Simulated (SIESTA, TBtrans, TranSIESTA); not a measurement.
# Transport through Pb(111) with the stacking steps - -, part 3 of 3

Which level of theory is enough for the transmission of Pb(111) with the stacking steps - -? The current runs along the third cell vector; the first and last atoms are layers of the leads.

SIESTA 5.4.2, TranSIESTA 5.4.2 and TBtrans 5.4.2; PBE, numerical atomic orbitals (DZP), PseudoDojo norm-conserving files converted to PSML; other levels are named step by step (the session's first sound run).

So far, transmission at the Fermi level: step 4 (T(E) at 0 V, case PBE, DZP) 1.08; step 6 (transmission at zero bias, case basis TZP, energy shift 0.002 Ry) 1.08; step 8 (transmission at zero bias, case basis DZ) 1.10.

**10. Transmission at zero bias, case periodic cell**

This step: PBE, numerical atomic orbitals (DZP), PseudoDojo norm-conserving files converted to PSML; Hamiltonian of the periodic cell between leads' self-energies (TBtrans 5.4.2).

Input file TBT.fdf:

```
TS.Voltage 0 eV
TBT.HS DEV.TSHS
%block TBT.k
  14 0 0 0.0
  0 14 0 0.0
  0 0 1 0.0
%endblock TBT.k
%block TBT.Contour.line
  from -1.02 eV to 1.02 eV
  delta 0.04 eV
  method mid-rule
%endblock TBT.Contour.line
TBT.T.Bulk true
TBT.DOS.Gf true
TBT.T.Eig 0
TBT.Elecs.Eta 0.0001 eV
%include DEV.fdf
```

Command:

```bash
$ OMP_NUM_THREADS=1 mpirun -n 4 tbtrans TBT.fdf > periodic.tbt0.out
```

Output:

```text
[set-up: chosen lines alone; mixer, timer, moment and ruler lines and repeats of a warning are left out throughout]
                           *  WELCOME TO TBtrans  *
reinit: Reading from file TBT.fdf
reinit: System Label: DEV
tbt: Number of transport k-points = 100
tbt: Electronic temperature (reference)             =  300.0000 K
tbt: No applied bias
tbt:           >> Electrodes <<
tbt: >> Left
tbt:   Chemical shift                               =    0.000000 eV
tbt:   Electronic temperature                       =  300.000000 K
[...]
tbt:   Electronic temperature                       =  300.000000 K
tbt:   Electrode self-energy imaginary Eta          =  0.1000E-03 eV
ts:              >> TBtrans contour <<
 Left principal cell is perfect!
 Right principal cell is perfect!
Region (10): [A]-device
  [ 4 -- 13 ]
  [ 1 -- 3 ]
  [ 4 -- 5 ]
  [ 14 -- 16 ]
  [ 12 -- 13 ]
Region (6): [TRI] device region
tbt: [memory] sum of electrode and sparse: 5.857 MB
tbt: Estimated file size of DEV.TBT.nc: 5.669 MB
[...]
Currents (ensure entire Fermi function window):
Left -> Right, V [V] / I [A]:  0.00000     V /  0.00000     A
Left -> Right, V [V] / P [W]:  0.00000     V /  0.00000     W
```

It took 30 s on 4 MPI ranks of Intel Xeon Platinum 8559C (Emerald Rapids), shared host; peak memory 0.21 GiB.

One spin. Table of transmission by energy, zero at the Fermi level:

| energy (eV) | transmission |
| --- | --- |
| -1.000 | 0.955 |
| -0.920 | 0.969 |
| -0.800 | 0.948 |
| -0.720 | 0.996 |
| -0.640 | 1.05 |
| -0.600 | 0.996 |
| -0.520 | 1.12 |
| -0.480 | 1.15 |
| -0.400 | 1.08 |
| -0.320 | 1.06 |
| -0.200 | 1.03 |
| -0.120 | 1.09 |
| 0.000 | 1.09 |
| 0.120 | 1.14 |
| 0.200 | 1.14 |
| 0.320 | 1.16 |
| 0.400 | 1.20 |
| 0.480 | 1.21 |
| 0.520 | 1.25 |
| 0.600 | 1.15 |
| 0.720 | 1.08 |
| 0.800 | 1.12 |
| 0.880 | 1.22 |
| 1.000 | 1.25 |

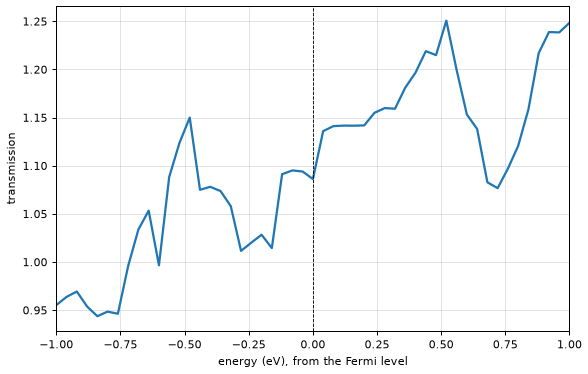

Transmission, plotted against energy.

The conductance is 1.10 G0, within 0.5 % of that of the case PBE, DZP. Per area that is a resistance of 0.00128 Ω µm², or 0.147 fΩ m² once the contact resistance of the lead's 1.248 channels (thermal mean) is taken off.

**11. Self-consistent junction, 0 V, case basis TZP**

This step: PBE, numerical atomic orbitals (TZP), PseudoDojo norm-conserving files converted to PSML; open system by non-equilibrium Green functions (TranSIESTA 5.4.2).

Changed here: basis TZP. A smaller basis is cheaper as a rule and a larger one more complete; the conductance shows what that is worth. The electrode was run again at this level first.

Input file DEV.fdf:

```
SystemLabel DEV
NumberOfAtoms 16
NumberOfSpecies 1
%block ChemicalSpeciesLabel
  1 82 Pb
%endblock ChemicalSpeciesLabel
LatticeConstant 1.0 Ang
%block LatticeVectors
  3.556747 0.000000 0.000000
  1.778374 3.080233 0.000000
  0.000000 0.000000 46.465150
%endblock LatticeVectors
AtomicCoordinatesFormat Ang
%block AtomicCoordinatesAndAtomicSpecies
  0.000000 0.000000 1.452036 1
  1.778374 1.026744 4.356108 1
  3.556747 2.053489 7.260180 1
  0.000000 0.000000 10.164251 1
  1.778374 1.026744 13.068323 1
  3.556747 2.053489 15.972395 1
  1.778374 1.026744 18.876467 1
  0.000000 0.000000 21.780539 1
  1.778374 1.026744 24.684611 1
  3.556747 2.053489 27.588683 1
  0.000000 0.000000 30.492754 1
  1.778374 1.026744 33.396826 1
  3.556747 2.053489 36.300898 1
  0.000000 0.000000 39.204970 1
  1.778374 1.026744 42.109042 1
  3.556747 2.053489 45.013114 1
%endblock AtomicCoordinatesAndAtomicSpecies
XC.Functional GGA
XC.Authors PBE
PAO.BasisSize TZP
PAO.EnergyShift 0.01 Ry
PAO.SplitNorm 0.15
Mesh.Cutoff 250 Ry
ElectronicTemperature 300 K
Spin non-polarized
MaxSCFIterations 200
SCF.MustConverge true
SCF.DM.Tolerance 0.002
SCF.H.Tolerance 0.03 eV
TS.SCF.DM.Tolerance 0.0001
TS.SCF.H.Tolerance 2.205e-04 Ry
SCF.Mixer.Method Pulay
SCF.Mixer.Weight 0.05
SCF.Mixer.History 10
WriteMullikenPop 1
%block kgrid.MonkhorstPack
  8 0 0 0.0
  0 8 0 0.0
  0 0 2 0.0
%endblock kgrid.MonkhorstPack
%block TS.Elecs
  Left
  Right
%endblock TS.Elecs
%block TS.Elec.Left
  HS ELEC.TSHS
  chemical-potential Left
  semi-inf-direction -A3
  electrode-position 1
  bulk true
  Eta 0.0001 eV
  Out-of-core true
  tbt.Out-of-core false
%endblock TS.Elec.Left
%block TS.Elec.Right
  HS ELEC.TSHS
  chemical-potential Right
  semi-inf-direction +A3
  electrode-position end -1
  bulk true
  Eta 0.0001 eV
  Out-of-core true
  tbt.Out-of-core false
%endblock TS.Elec.Right
%block TS.ChemPots
  Left
  Right
%endblock TS.ChemPots
%block TS.ChemPot.Left
  mu V/2
  contour.eq
    begin
      C-Left
      T-Left
    end
%endblock TS.ChemPot.Left
%block TS.Contour.C-Left
  part circle
  from -40.0 eV + V/2 to -10 kT + V/2
  points 25
  method g-legendre
%endblock TS.Contour.C-Left
%block TS.Contour.T-Left
  part tail
  from prev to inf
  points 10
  method g-fermi
%endblock TS.Contour.T-Left
%block TS.ChemPot.Right
  mu -V/2
  contour.eq
    begin
      C-Right
      T-Right
    end
%endblock TS.ChemPot.Right
%block TS.Contour.C-Right
  part circle
  from -40.0 eV - V/2 to -10 kT - V/2
  points 25
  method g-legendre
%endblock TS.Contour.C-Right
%block TS.Contour.T-Right
  part tail
  from prev to inf
  points 10
  method g-fermi
%endblock TS.Contour.T-Right
TS.Elecs.Neglect.Principal true
TS.Contours.Eq.Pole 2.5 eV
%block TS.Contours.nEq
  neq
%endblock TS.Contours.nEq
%block TS.Contour.nEq.neq
  part line
  from -|V|/2 - 5 kT to |V|/2 + 5 kT
  delta 0.02 eV
  method mid-rule
%endblock TS.Contour.nEq.neq
Diag.ParallelOverK true
SaveElectrostaticPotential true
DM.UseSaveDM true
SolutionMethod transiesta
TS.Voltage 0 eV
TS.SCF.dQ.Converge false
TS.Contours.nEq.Eta 0.005 eV
```

Command:

```bash
$ OMP_NUM_THREADS=1 mpirun -n 4 siesta DEV.fdf > tzp.scf0.out
```

Output:

```text
[...]
initatomlists: Number of atoms, orbitals, and projectors:     16   352   288
siesta: k-grid: Number of k-points = 77
ts: Voltage                                         =    0.0000 Volts
Attempting to read DM, EDM from TSDE file... Failed...
Attempting to read DM from file... Failed...
InitMesh: MESH = 30 x 30 x 450 = 405000
[...]
iscf     Eharris(eV)        E_KS(eV)     FreeEng(eV)     dDmax    Ef(eV) dHmax(eV)
[...]
ts-scf:   11   -33896.083650   -33896.057554   -33896.057554  0.000276 -3.688288  0.060157
[...]
ts-scf:   13   -33896.059975   -33896.042004   -33896.042004  0.000201 -3.688288  0.016209
ts-q:   139.385    41.388     0.614    41.389     0.612 -0.371E-03
ts-scf:   14   -33896.030779   -33896.036523   -33896.036523  0.000063 -3.688288  0.000980
[...]
SCF Convergence by DM+H criterion
max |DM_out - DM_in|         :     0.0000625386
max |H_out - H_in|      (eV) :     0.0009803013
     Q(TS) - Q(dev)          :    -0.0003714156
SCF cycle converged after 14 iterations
Total charge                  [Q]  :    223.99963
Excess charge                [dQ]  : -3.71416E-04
siesta:         Total =  -30631.243657
siesta:         Fermi =      -3.688288
Job completed
```

It took 2.2 min on 4 MPI ranks; peak memory 1.1 GiB.

The open region is not held to a fixed charge; it ends 3.7e-4 electron under neutrality, which is small.

**12. T(E) at 0 V, case basis TZP**

This step: PBE, numerical atomic orbitals (TZP), PseudoDojo norm-conserving files converted to PSML; open system by non-equilibrium Green functions (TBtrans 5.4.2).

Edit TBT.fdf of step 10 so:

```diff
@@ -1,3 +1,2 @@
 TS.Voltage 0 eV
-TBT.HS DEV.TSHS
 %block TBT.k
```

Command:

```bash
$ OMP_NUM_THREADS=1 mpirun -n 4 tbtrans TBT.fdf > tzp.tbt0.out
```

Output:

```text
[set-up: chosen lines alone; mixer, timer, moment and ruler lines and repeats of a warning are left out throughout]
                           *  WELCOME TO TBtrans  *
reinit: Reading from file TBT.fdf
reinit: System Label: DEV
tbt: Number of transport k-points = 100
tbt: Electronic temperature (reference)             =  300.0000 K
tbt: No applied bias
tbt:           >> Electrodes <<
tbt: >> Left
tbt:   Chemical shift                               =    0.000000 eV
tbt:   Electronic temperature                       =  300.000000 K
[...]
tbt:   Electronic temperature                       =  300.000000 K
tbt:   Electrode self-energy imaginary Eta          =  0.1000E-03 eV
ts:              >> TBtrans contour <<
 Left principal cell is perfect!
 Right principal cell is perfect!
Region (10): [A]-device
  [ 4 -- 13 ]
  [ 1 -- 3 ]
  [ 4 -- 5 ]
  [ 14 -- 16 ]
  [ 12 -- 13 ]
Region (6): [TRI] device region
tbt: [memory] sum of electrode and sparse: 9.314 MB
tbt: Estimated file size of DEV.TBT.nc: 6.915 MB
[...]
Currents (ensure entire Fermi function window):
Left -> Right, V [V] / I [A]:  0.00000     V /  0.00000     A
Left -> Right, V [V] / P [W]:  0.00000     V /  0.00000     W
```

Run time: 50 s. Hardware: 4 MPI ranks; peak memory 0.21 GiB.

One spin. Transmission against energy, zero at the Fermi level:

| energy (eV) | transmission |
| --- | --- |
| -1.000 | 0.956 |
| -0.920 | 0.971 |
| -0.800 | 0.947 |
| -0.600 | 1.01 |
| -0.480 | 1.14 |
| -0.400 | 1.07 |
| -0.200 | 1.01 |
| 0.000 | 1.08 |
| 0.200 | 1.14 |
| 0.400 | 1.20 |
| 0.480 | 1.23 |
| 0.600 | 1.14 |
| 0.800 | 1.13 |
| 1.000 | 1.26 |

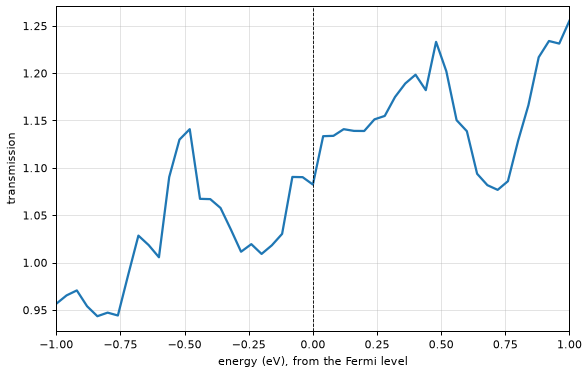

Transmission, plotted against energy.

The conductance is 1.10 G0, within 0.5 % of that of the case PBE, DZP. Per area that is a resistance of 0.00129 Ω µm², or 0.149 fΩ m² once the contact resistance of the lead's 1.245 channels (thermal mean) is taken off.

**13. The ladder of levels**

This step: transmission of one junction over levels of basis, functional and code, with cost (SIESTA post-processed).

The levels are set side by side. They share one geometry, unless a row names other leads, so they differ by the settings that each row names.

Times from shared hosts. Ladder, by row:

| level | program | T at E_F, sum over listed spins | conductance (G0) | r.m.s. of T(E) from the first row | core-minutes, all zero-bias steps |
| --- | --- | --- | --- | --- | --- |
| PBE, DZP | TBtrans | 1.081 | 1.105 | 0 | 8.19 |
| basis TZP, energy shift 0.002 Ry | TBtrans | 1.083 | 1.101 | 0.01429 | 26.99 |
| basis DZ | TBtrans | 1.102 | 1.118 | 0.02416 | 3.51 |
| periodic cell | TBtrans | 1.086 | 1.105 | 0.01136 | 5.86 |
| basis TZP | TBtrans | 1.082 | 1.1 | 0.01648 | 12.79 |

1e-10 stands for smaller values and for energies where a level's lead has no channel. Table of transmission by energy, zero at the Fermi level:

| energy (eV) | PBE, DZP | basis TZP, energy shift 0.002 Ry | basis DZ | periodic cell | basis TZP |
| --- | --- | --- | --- | --- | --- |
| -1.000 | 0.961 | 0.957 | 0.969 | 0.955 | 0.956 |
| -0.920 | 0.972 | 0.972 | 0.955 | 0.969 | 0.971 |
| -0.800 | 0.949 | 0.949 | 0.950 | 0.948 | 0.947 |
| -0.720 | 1.02 | 0.999 | 1.04 | 0.996 | 0.987 |
| -0.640 | 1.05 | 1.04 | 1.05 | 1.05 | 1.02 |
| -0.600 | 1.02 | 0.994 | 1.12 | 0.996 | 1.01 |
| -0.520 | 1.14 | 1.13 | 1.15 | 1.12 | 1.13 |
| -0.480 | 1.14 | 1.14 | 1.08 | 1.15 | 1.14 |
| -0.400 | 1.07 | 1.07 | 1.08 | 1.08 | 1.07 |
| -0.320 | 1.05 | 1.04 | 1.05 | 1.06 | 1.04 |
| -0.200 | 0.982 | 1.02 | 1.01 | 1.03 | 1.01 |
| -0.120 | 1.07 | 1.03 | 1.09 | 1.09 | 1.03 |
| 0.000 | 1.08 | 1.08 | 1.10 | 1.09 | 1.08 |
| 0.120 | 1.14 | 1.14 | 1.15 | 1.14 | 1.14 |
| 0.200 | 1.14 | 1.14 | 1.15 | 1.14 | 1.14 |
| 0.320 | 1.16 | 1.18 | 1.18 | 1.16 | 1.17 |
| 0.400 | 1.20 | 1.20 | 1.21 | 1.20 | 1.20 |
| 0.480 | 1.21 | 1.22 | 1.27 | 1.21 | 1.23 |
| 0.520 | 1.23 | 1.21 | 1.22 | 1.25 | 1.20 |
| 0.600 | 1.15 | 1.14 | 1.16 | 1.15 | 1.14 |
| 0.720 | 1.08 | 1.08 | 1.08 | 1.08 | 1.08 |
| 0.800 | 1.13 | 1.14 | 1.11 | 1.12 | 1.13 |
| 0.880 | 1.23 | 1.22 | 1.20 | 1.22 | 1.22 |
| 1.000 | 1.26 | 1.26 | 1.25 | 1.25 | 1.26 |

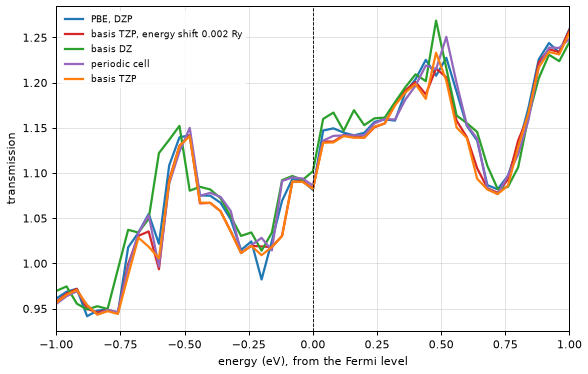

Transmission, plotted against energy.

**14. Summary of results**

```json
{
 "conductance, PBE, DZP": "1.11 G₀",
 "conductance, basis TZP, energy shift 0.002 Ry": "1.10 G₀",
 "conductance, basis DZ": "1.12 G₀",
 "conductance, periodic cell": "1.10 G₀",
 "conductance, basis TZP": "1.10 G₀"
}
```

**Reading.** The conductance is 1.11 G0 by PBE, DZP and spans 1.10 (basis TZP) to 1.12 G0 (basis DZ) over the 5 levels of the ladder counted here; side tests aren't counted. So the choice moves it by 1.6 %; the share of each level's own lead channels that is reflected runs from 11 to 12 %. In the case PBE, DZP the junction passes 89 % of what the lead's channels allow, close to ballistic. Among rungs that give a conductance the cost spans 3.5 to 27 core-minutes on shared hosts, where costs within about 30 % count as alike and the number of cycles enters too; among the ladder's rungs the cheapest within 10 % of the conductance by PBE, DZP is basis DZ, a match at the Fermi level that need not hold over the whole curve. The geometry stands as built, unrelaxed. The transverse mesh and the energy step were not refined, so the conductance is not shown to be converged. TranSIESTA warns that the electrodes have fewer than the 20 k-points along the current that it recommends. Spin-orbit coupling is left out. Of the session's 19 records, 7 are not shown: repeated electrode runs and relaxations, cycles of the same form as earlier ones, some side tests of settings, or summaries that rest on unsound runs.

[Logs are printed without paths, hosts, clocks, repeated set-up lines and the standing remarks that a program may print on its own settings, such as how far it seeks lower states.]

[Hosts, paths, dates, database ids (printed as entryN), source tags and the programs' standing remarks are cut or masked in the printed files.]

[The hand estimate by Mott's formula is printed only where it lies within 25 % of the full integral.]
